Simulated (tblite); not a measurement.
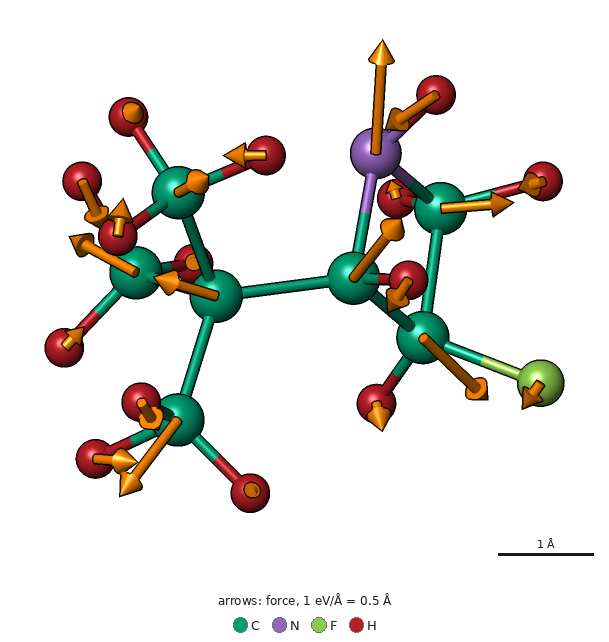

Starting geometry of C$_{7}$H$_{14}$FN with the computed forces as orange arrows. A ball-and-stick model, seen from a free direction.

Theory: GFN2-xTB geometry optimisation, gas phase (tblite). 

Q: Is this structure relaxed? If not, where do the atoms go?

A: It isn't relaxed: the largest force vector, on C atoms, is 2.60 eV/Å. The final displacements have little in common with the starting forces (cosine between the two patterns 0.20). Over 147 geometry steps the energy falls by 32.8 kcal/mol. An H atom moves most after the best rigid fit: 1.22 Å. By element the largest moves are H 1.22 Å, F 0.44 Å, C 0.24 Å, N 0.20 Å. Some distances before and after: C–C 1.467 → 1.536 Å, H–N 1.059 → 1.013 Å, C–H 1.127 → 1.086 Å, C–C 1.500 → 1.529 Å. Among the angles between lasting bonds that change: C–C–C 116.4° → 109.0°, C–C–H 117.9° → 110.8°, N–C–H 107.0° → 113.8°. Groups turn about C–C by about 65°, C–C by about 50°, C–C by about 45°.

Cost: the GFN2-xTB geometry optimisation behind this (23 atoms in its input) took 0.86 s (wall time) on one thread of Intel Xeon 6975P-C, with a peak memory of 0.18 GiB. The host was shared with other jobs.
